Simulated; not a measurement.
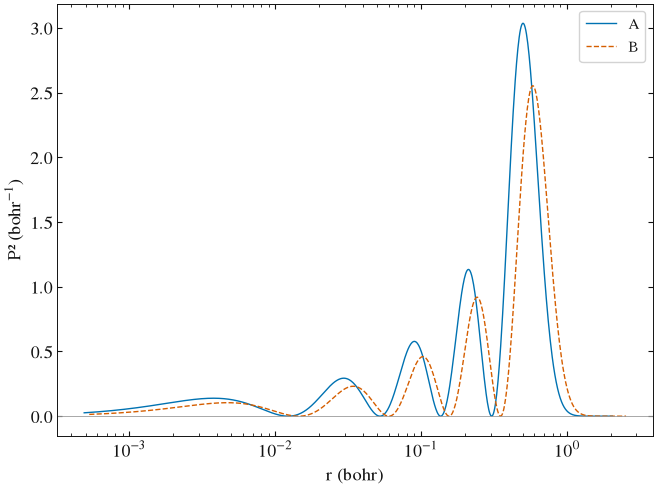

Two nuclei with the same 71 electrons, [Xe] 4f14 5d3 (high spin), were computed: Am²⁴⁺; Lr³²⁺. Computed with the in-house radial solver: scalar-relativistic Kohn-Sham, PBE, spin-polarised, spherical densities, point nucleus.

The plot shows P² of the 5s up orbital in both runs (large components where relativistic).

**Assign A and B.**

A is Lr³²⁺ (⟨r⟩ = 0.510 bohr, eigenvalue −1380 eV); B is Am²⁴⁺ (⟨r⟩ = 0.601 bohr, eigenvalue −896.5 eV). The larger nuclear charge pulls the orbital in.

Run times: of two timed runs behind this, the shorter took 0.3 s of wall time and the longer 0.31 s, on one thread of Arm Neoverse V2. The hosts were shared, so the times are rough.
